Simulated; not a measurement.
## Geometry relaxation of C$_{2}$H$_{8}$AlN (part 2 of 2)

Continued. System: C$_{2}$H$_{8}$AlN. Method: RKS PBE0-D4/def2-TZVP. The geometry is a transition state displaced along its imaginary mode. The reaction was set up to form N2–H4 and to break Al1–N2 and Al1–H4 (atoms counted from 1 in the order of the input); sticks are drawn by distance alone.

Geometry of the input (Å):
```
Al -1.7035  -0.0798  -0.4660
N  -0.4008  -0.6135  0.9818
C  1.0653  -0.4330  1.1587
H  -0.9066  -1.4407  0.4934
C  -0.5508  0.9493  -1.7164
H  -0.8433  -0.7235  1.8998
H  1.5312  -0.2191  0.1961
H  1.2777  0.4181  1.8234
H  1.5293  -1.3201  1.5961
H  -0.1095  1.8541  -1.2707
H  0.2731  0.3431  -2.1212
H  -1.1619  1.2651  -2.5750
```

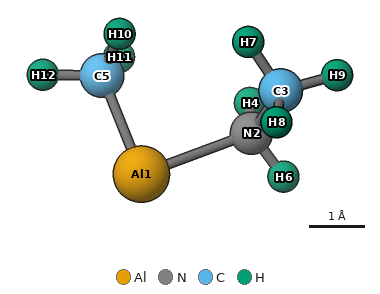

**Figure 1.** The geometry at step 26 of the log (ball-and-stick view, seen at a tilt; atoms are numbered from 1 in the order of the input).

## Trajectory as extended XYZ, continued
```
12
Properties=species:S:1:pos:R:3:forces:R:3 step=6 energy=-10284.92161
Al   -1.9411    0.1236   -0.4715    0.0029   0.0167  -0.0078
N    -0.4500   -0.7871    0.9409    0.1008   0.0773   0.0334
C     0.9692   -0.4025    1.0104   -0.0978  -0.0376   0.0312
H    -0.5410   -1.7763    0.7253    0.0007  -0.0326  -0.0418
C    -0.4967    0.9600   -1.6010    0.0065  -0.0183   0.0384
H    -0.8958   -0.6781    1.8471    0.0023  -0.0080  -0.0025
H     1.3875   -0.4022    0.0059    0.0096  -0.0004  -0.0167
H     1.0468    0.6104    1.4071   -0.0157  -0.0267  -0.0365
H     1.5555   -1.0746    1.6432    0.0036   0.0331   0.0160
H     0.0457    1.7482   -1.0579    0.0060  -0.0271  -0.0113
H     0.2556    0.2448   -1.9641   -0.0181   0.0178   0.0032
H    -0.9355    1.4339   -2.4855   -0.0011   0.0059  -0.0053
12
Properties=species:S:1:pos:R:3:forces:R:3 step=8 energy=-10284.92863
Al   -1.9468    0.1766   -0.4311   -0.0058  -0.0113   0.0119
N    -0.4442   -0.8107    0.9292   -0.0434   0.0341  -0.0007
C     0.9531   -0.3738    1.0121    0.0293  -0.0133   0.0183
H    -0.5044   -1.7913    0.6655    0.0147   0.0099  -0.0007
C    -0.4912    0.9457   -1.5892    0.0964   0.0570   0.0030
H    -0.8961   -0.7489    1.8368    0.0107  -0.0287  -0.0174
H     1.4021   -0.4229    0.0208   -0.0077   0.0028   0.0201
H     0.9790    0.6666    1.3380    0.0163  -0.0258  -0.0127
H     1.5482   -0.9760    1.7062   -0.0219   0.0288  -0.0157
H     0.1616    1.6405   -1.0337   -0.0672  -0.0830  -0.0859
H     0.1630    0.1777   -2.0339   -0.0583   0.0748   0.0349
H    -0.9241    1.5164   -2.4207    0.0369  -0.0453   0.0449
12
Properties=species:S:1:pos:R:3:forces:R:3 step=11 energy=-10284.93248
Al   -1.9487    0.3188   -0.3247    0.0838   0.0176  -0.0127
N    -0.4401   -0.8052    0.9061   -0.0908  -0.1506   0.0863
C     0.9467   -0.3452    1.0425    0.0115   0.0214  -0.0165
H    -0.4667   -1.7474    0.5149    0.0168   0.1224   0.0471
C    -0.4943    0.9270   -1.5869   -0.0034  -0.0311  -0.0057
H    -0.8876   -0.8817    1.8173    0.0680   0.0198  -0.1167
H     1.4201   -0.3498    0.0615   -0.0127   0.0029   0.0235
H     0.9493    0.6833    1.4062   -0.0115  -0.0219   0.0035
H     1.5350   -0.9612    1.7287   -0.0099  -0.0010  -0.0126
H     0.2381    1.6002   -1.1185   -0.0256  -0.0197   0.0001
H     0.0743    0.0872   -2.0158   -0.0182   0.0222   0.0217
H    -0.9260    1.4739   -2.4314   -0.0081   0.0179  -0.0179
12
Properties=species:S:1:pos:R:3:forces:R:3 step=13 energy=-10284.93536
Al   -1.9269    0.4070   -0.2658    0.0739   0.0191  -0.0204
N    -0.4370   -0.8044    0.9002   -0.1019  -0.1991   0.0734
C     0.9414   -0.3284    1.0671    0.0013   0.0155  -0.0081
H    -0.4443   -1.7209    0.4484    0.0128   0.1705   0.0748
C    -0.4955    0.9086   -1.6032    0.0097  -0.0396   0.0154
H    -0.8840   -0.9445    1.8052    0.0926   0.0400  -0.1657
H     1.4136   -0.2594    0.0874   -0.0191  -0.0008   0.0358
H     0.9242    0.6734    1.5003   -0.0044  -0.0392  -0.0054
H     1.5399   -0.9797    1.7104   -0.0010   0.0159  -0.0098
H     0.2794    1.5637   -1.1768   -0.0433  -0.0330  -0.0195
H     0.0231    0.0329   -2.0257   -0.0245   0.0493   0.0269
H    -0.9337    1.4518   -2.4476    0.0039   0.0015   0.0026
12
Properties=species:S:1:pos:R:3:forces:R:3 step=16 energy=-10284.94242
Al   -1.8583    0.5888   -0.1514    0.0667   0.0142  -0.0322
N    -0.4285   -0.7971    0.8776   -0.0356  -0.0886   0.0070
C     0.9356   -0.3101    1.1180    0.0425   0.0715  -0.0064
H    -0.4078   -1.6505    0.3208    0.0192   0.0909   0.0372
C    -0.5053    0.8714   -1.6316   -0.0277  -0.0120   0.0348
H    -0.8799   -1.0424    1.7538    0.0341   0.0186  -0.0522
H     1.4066   -0.0896    0.1573   -0.0453  -0.0334   0.1186
H     0.8861    0.6213    1.6922    0.0028  -0.1188  -0.0737
H     1.5522   -1.0290    1.6687   -0.0365   0.0670  -0.0447
H     0.3175    1.5262   -1.3065   -0.0238  -0.0239  -0.0145
H    -0.0480   -0.0563   -2.0072   -0.0031   0.0203   0.0090
H    -0.9700    1.3673   -2.4916    0.0068  -0.0057   0.0172
12
Properties=species:S:1:pos:R:3:forces:R:3 step=18 energy=-10284.94779
Al   -1.7865    0.7082   -0.0745    0.0524   0.0063  -0.0228
N    -0.4180   -0.7988    0.8588   -0.0069  -0.0600  -0.0237
C     0.9287   -0.2961    1.1591   -0.0101   0.0376  -0.0118
H    -0.3642   -1.5970    0.2294    0.0153   0.0567   0.0292
C    -0.5180    0.8518   -1.6490    0.0731  -0.0445   0.0408
H    -0.8736   -1.1268    1.7048    0.0249   0.0408  -0.0446
H     1.4172   -0.0157    0.2251   -0.0274  -0.0212   0.0529
H     0.8447    0.6002    1.7797   -0.0025  -0.0502  -0.0324
H     1.5484   -1.0283    1.6838   -0.0068   0.0182  -0.0082
H     0.3596    1.4727   -1.4010   -0.0847  -0.0642  -0.0234
H    -0.1326   -0.1132   -2.0176   -0.0244   0.0780   0.0318
H    -1.0056    1.3430   -2.4985   -0.0028   0.0023   0.0122
12
Properties=species:S:1:pos:R:3:forces:R:3 step=21 energy=-10284.95298
Al   -1.6767    0.8189    0.0065    0.0045  -0.0055  -0.0101
N    -0.3909   -0.8010    0.8161   -0.0062   0.0182  -0.0124
C     0.9218   -0.2773    1.2091    0.0228  -0.0132   0.0459
H    -0.2867   -1.5423    0.1292    0.0025   0.0084   0.0158
C    -0.5420    0.8230   -1.6673    0.0039   0.0029  -0.0080
H    -0.8685   -1.1937    1.6194    0.0018  -0.0138  -0.0110
H     1.4566    0.0521    0.3194   -0.0161  -0.0032  -0.0097
H     0.7780    0.5889    1.8595   -0.0035  -0.0015  -0.0099
H     1.5305   -1.0135    1.7393    0.0063   0.0026  -0.0058
H     0.4082    1.3512   -1.4939   -0.0184  -0.0114  -0.0086
H    -0.2853   -0.1717   -2.0613   -0.0125   0.0178   0.0134
H    -1.0450    1.3655   -2.4758    0.0149  -0.0014   0.0005
12
Properties=species:S:1:pos:R:3:forces:R:3 step=23 energy=-10284.95421
Al   -1.6501    0.8534    0.0187    0.0144  -0.0130  -0.0171
N    -0.3670   -0.7878    0.7993    0.0219  -0.0266   0.0410
C     0.9295   -0.2662    1.2530   -0.0420   0.0194  -0.0487
H    -0.2312   -1.4959    0.0828   -0.0004   0.0223   0.0259
C    -0.5691    0.8079   -1.6904    0.0968  -0.0012  -0.0467
H    -0.8614   -1.2253    1.5700    0.0267   0.0202  -0.0320
H     1.4792    0.1033    0.3869   -0.0009  -0.0042   0.0399
H     0.7568    0.5742    1.9305    0.0012  -0.0257  -0.0166
H     1.5354   -1.0156    1.7674   -0.0077  -0.0022  -0.0052
H     0.4365    1.2372   -1.5321   -0.1218  -0.0611  -0.0288
H    -0.4208   -0.2015   -2.1116   -0.0268   0.1188   0.0470
H    -1.0377    1.4162   -2.4745    0.0387  -0.0467   0.0412
12
Properties=species:S:1:pos:R:3:forces:R:3 step=26 energy=-10284.95680
Al   -1.6390    0.8611    0.0203    0.0038  -0.0058  -0.0094
N    -0.3516   -0.7846    0.7901   -0.0034   0.0025   0.0047
C     0.9291   -0.2546    1.2708    0.0071  -0.0002   0.0011
H    -0.1972   -1.4791    0.0654    0.0020   0.0001  -0.0001
C    -0.5792    0.8006   -1.7006    0.0025   0.0178   0.0092
H    -0.8505   -1.2385    1.5471    0.0009   0.0018  -0.0091
H     1.4849    0.1488    0.4251    0.0032   0.0009   0.0024
H     0.7351    0.5624    1.9694   -0.0027  -0.0013   0.0030
H     1.5417   -1.0085    1.7709   -0.0033   0.0022  -0.0019
H     0.4567    1.1399   -1.5511   -0.0038  -0.0022  -0.0052
H    -0.5208   -0.2047   -2.1427   -0.0110  -0.0123  -0.0010
H    -1.0091    1.4573   -2.4647    0.0047  -0.0034   0.0063
12
Properties=species:S:1:pos:R:3:forces:R:3 step=28 energy=-10284.95687
Al   -1.6410    0.8669    0.0228    0.0225  -0.0187  -0.0051
N    -0.3484   -0.7774    0.7818   -0.0029   0.0153   0.0216
C     0.9299   -0.2512    1.2727    0.0013  -0.0028   0.0150
H    -0.1906   -1.4648    0.0517    0.0029  -0.0088  -0.0178
C    -0.5810    0.7941   -1.6957   -0.0126   0.0470  -0.0248
H    -0.8488   -1.2389    1.5324   -0.0062  -0.0147   0.0147
H     1.4911    0.1604    0.4347   -0.0045   0.0006  -0.0036
H     0.7318    0.5583    1.9786   -0.0002   0.0041   0.0039
H     1.5393   -1.0101    1.7690    0.0033   0.0009  -0.0017
H     0.4597    1.1195   -1.5509    0.0021  -0.0037   0.0035
H    -0.5382   -0.2121   -2.1374   -0.0116  -0.0175  -0.0002
H    -1.0037    1.4554   -2.4596    0.0060  -0.0017  -0.0056
12
Properties=species:S:1:pos:R:3:forces:R:3 step=31 energy=-10284.95498 accepted=F
Al   -1.5913    0.8834    0.0303   -0.0722   0.0423  -0.0102
N    -0.3305   -0.7836    0.7868    0.0332  -0.0574  -0.1180
C     0.9262   -0.2372    1.3075   -0.0246  -0.0685  -0.0298
H    -0.1381   -1.4461    0.0404   -0.0349  -0.0060   0.0214
C    -0.5919    0.7896   -1.7275   -0.1726   0.0132   0.1390
H    -0.8361   -1.2767    1.5139   -0.0032   0.0171   0.0027
H     1.4653    0.2224    0.4828    0.0940   0.0554  -0.0283
H     0.6951    0.5380    2.0366    0.0093   0.0691   0.0858
H     1.5653   -0.9917    1.7722   -0.0255   0.0019   0.0095
H     0.4762    0.9826   -1.5920    0.1915   0.0506  -0.0288
H    -0.6791   -0.1983   -2.1940   -0.0112  -0.1276  -0.0661
H    -0.9609    1.5177   -2.4570    0.0163   0.0098   0.0228
12
Properties=species:S:1:pos:R:3:forces:R:3 step=33 energy=-10284.96037
Al   -1.5979    0.9013    0.0290    0.0052  -0.0095   0.0059
N    -0.3143   -0.7668    0.7654    0.0088  -0.0038  -0.0094
C     0.9340   -0.2358    1.3252   -0.0159   0.0012  -0.0045
H    -0.1148   -1.4165    0.0101   -0.0026   0.0135   0.0081
C    -0.6071    0.7804   -1.7277    0.0308  -0.0225  -0.0252
H    -0.8309   -1.2729    1.4761    0.0075   0.0087  -0.0036
H     1.5048    0.2419    0.5288   -0.0025  -0.0007   0.0081
H     0.6920    0.5245    2.0712    0.0015  -0.0075  -0.0042
H     1.5534   -1.0060    1.7905   -0.0006   0.0017   0.0002
H     0.4765    0.9459   -1.6190   -0.0536  -0.0115  -0.0121
H    -0.7306   -0.2118   -2.1924    0.0033   0.0537   0.0204
H    -0.9649    1.5157   -2.4571    0.0179  -0.0233   0.0162
12
Properties=species:S:1:pos:R:3:forces:R:3 step=36 energy=-10284.96089
Al   -1.5921    0.9029    0.0319   -0.0011   0.0016  -0.0013
N    -0.3102   -0.7639    0.7619   -0.0024   0.0047  -0.0009
C     0.9335   -0.2332    1.3300    0.0060   0.0033   0.0027
H    -0.1067   -1.4071    0.0028    0.0026  -0.0033  -0.0048
C    -0.6097    0.7770   -1.7296    0.0029   0.0021   0.0063
H    -0.8273   -1.2755    1.4679   -0.0021  -0.0009  -0.0021
H     1.5058    0.2537    0.5404   -0.0010   0.0010   0.0030
H     0.6863    0.5194    2.0818   -0.0012  -0.0010   0.0000
H     1.5543   -1.0050    1.7909    0.0008   0.0001  -0.0008
H     0.4759    0.9208   -1.6260   -0.0009  -0.0059  -0.0015
H    -0.7543   -0.2094   -2.1965   -0.0034  -0.0016  -0.0014
H    -0.9554    1.5203   -2.4553   -0.0003  -0.0001   0.0009
12
Properties=species:S:1:pos:R:3:forces:R:3 step=38 energy=-10284.96123 accepted=F
Al   -1.5578    0.9282    0.0378   -0.0173   0.0161  -0.0047
N    -0.2879   -0.7528    0.7508    0.0079  -0.0111  -0.0256
C     0.9346   -0.2226    1.3644    0.0053   0.0148   0.0008
H    -0.0581   -1.3628   -0.0288   -0.0024   0.0051   0.0247
C    -0.6259    0.7642   -1.7492    0.0682  -0.0720  -0.0215
H    -0.8114   -1.2984    1.4268    0.0083   0.0169  -0.0209
H     1.5076    0.3161    0.6082   -0.0118  -0.0117   0.0190
H     0.6582    0.4872    2.1478    0.0059  -0.0191  -0.0200
H     1.5666   -1.0027    1.7956   -0.0031   0.0088  -0.0035
H     0.4741    0.7962   -1.6727   -0.1032  -0.0026  -0.0199
H    -0.8816   -0.2005   -2.2230    0.0275   0.0950   0.0368
H    -0.9184    1.5480   -2.4576    0.0146  -0.0401   0.0347
12
Properties=species:S:1:pos:R:3:forces:R:3 step=41 energy=-10284.96191
Al   -1.5631    0.9298    0.0382   -0.0013   0.0018  -0.0022
N    -0.2887   -0.7501    0.7470    0.0018  -0.0024  -0.0016
C     0.9344   -0.2219    1.3608   -0.0002   0.0021   0.0004
H    -0.0597   -1.3609   -0.0316   -0.0005   0.0007   0.0042
C    -0.6240    0.7614   -1.7434    0.0090  -0.0072  -0.0013
H    -0.8124   -1.2949    1.4229    0.0013   0.0024  -0.0031
H     1.5072    0.3175    0.6059   -0.0020  -0.0012   0.0023
H     0.6590    0.4860    2.1452    0.0005  -0.0031  -0.0027
H     1.5662   -1.0027    1.7905    0.0000   0.0010  -0.0010
H     0.4730    0.7958   -1.6662   -0.0109  -0.0003  -0.0017
H    -0.8764   -0.2016   -2.2154    0.0016   0.0093   0.0040
H    -0.9155    1.5416   -2.4540    0.0005  -0.0031   0.0027
12
Properties=species:S:1:pos:R:3:forces:R:3 step=43 energy=-10284.96193
Al   -1.5629    0.9305    0.0379    0.0008  -0.0006  -0.0009
N    -0.2885   -0.7499    0.7469    0.0001  -0.0008   0.0003
C     0.9343   -0.2216    1.3610   -0.0006   0.0003   0.0001
H    -0.0591   -1.3607   -0.0316   -0.0003   0.0000   0.0008
C    -0.6236    0.7608   -1.7433    0.0002   0.0015  -0.0002
H    -0.8123   -1.2949    1.4224    0.0004   0.0008  -0.0008
H     1.5062    0.3197    0.6069   -0.0002   0.0003   0.0002
H     0.6585    0.4846    2.1466    0.0001  -0.0006  -0.0001
H     1.5671   -1.0024    1.7891    0.0002   0.0001  -0.0005
H     0.4731    0.7930   -1.6672   -0.0004  -0.0002   0.0004
H    -0.8784   -0.2010   -2.2156   -0.0006  -0.0002   0.0005
H    -0.9141    1.5419   -2.4532    0.0002  -0.0006   0.0001
```

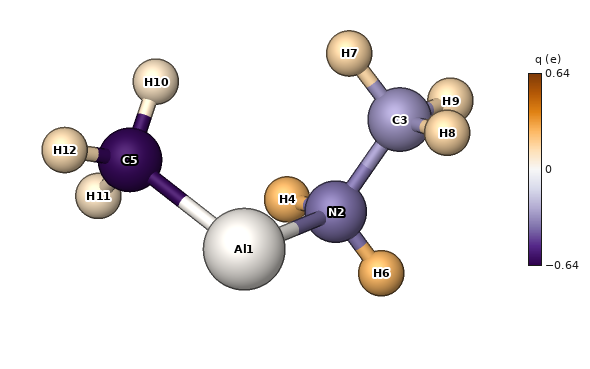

**Figure 2.** Mulliken charges, as the colour of each atom (ball-and-stick view, seen at a tilt; atoms are numbered from 1 in the order of the input). By element: Al +0.02, N −0.38, C −0.61 to −0.31 and H +0.10 to +0.25 e.

A run of the PBE0-D4/def2-TZVP calculation behind this (12 atoms in its input) took 1.8 min on 4 threads of Arm Neoverse V1. The command was `dft run in.yaml --threads 4 --pin off --events-out ev --progress --plain --max-ram 9574MiB`. The host was shared with other jobs. The program was a development build.
